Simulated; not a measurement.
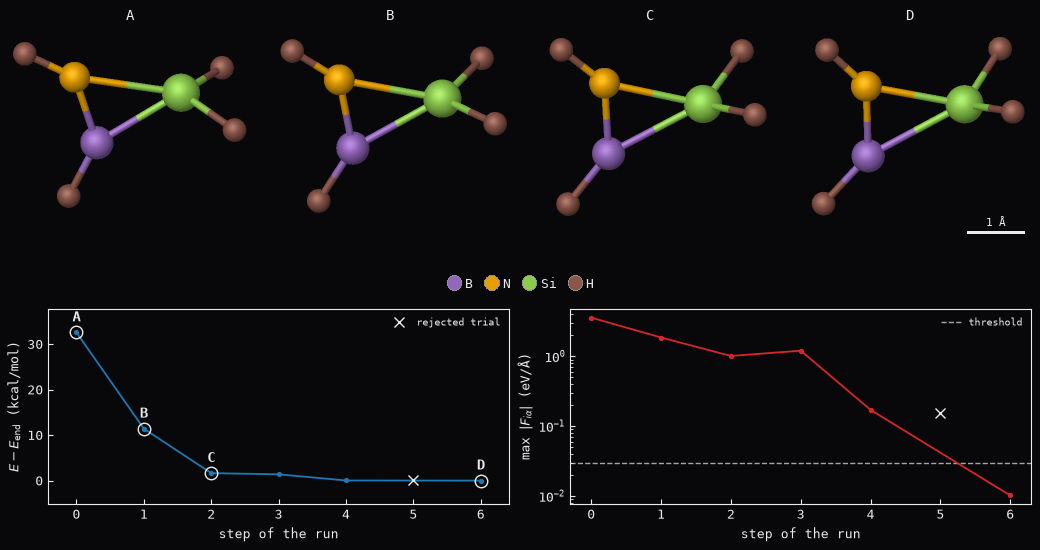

Frames of a relaxation of BSiNH₄, marked on the history of the run. A ball-and-stick model, seen at a tilt.

Theory: RKS PBE-D4/def2-SVP. Settings: force threshold 0.03 eV/Å; at most 250 steps.

### What happens along the run?

The largest move after the best rigid fit is that of an H atom, 0.46 Å. By element the largest moves are H 0.46 Å, B 0.30 Å, N 0.28 Å, Si 0.24 Å. Among the contacts that change: B–Si 1.756 → 1.955 Å, N–Si 1.929 → 1.800 Å, B–H 1.150 → 1.208 Å, H–Si 1.485 → 1.505 Å. Among the angles between lasting bonds that change: Si–N–H 162.0° → 147.1°, B–N–Si 61.5° → 74.5°, N–B–Si 74.9° → 62.5°. The energy falls by 32.6 kcal/mol in 5 accepted moves (6 points after the start). The largest force component goes from 3.6 to 0.01 eV/Å. The line search rejected the trial step at point 5 of the run, counted from 0. From step 0 to 1: an H atom moves most (0.20 Å), energy −21.2 kcal/mol. From step 1 to 2: an H atom moves most (0.20 Å), energy −9.77 kcal/mol. From step 2 to 6: an H atom moves most (0.10 Å), energy −1.65 kcal/mol.

```
step  E − E(0), kcal/mol  largest force component, eV/Å      note
   0                0.00                         3.5792          
   1              -21.15                         1.8591          
   2              -30.92                         1.0121          
   3              -31.18                         1.2045          
   4              -32.54                         0.1709          
   5              -32.54                         0.1559  rejected
   6              -32.57                         0.0102
```

Timing: the run behind this (7 atoms in its input) needed 7 s (wall time) on 2 threads of Arm Neoverse V1. The command was `dft run in.yaml --threads 2 --pin off --events-out ev --progress --plain --max-ram 4352MiB`. The host was shared with other jobs. The program was a development build.
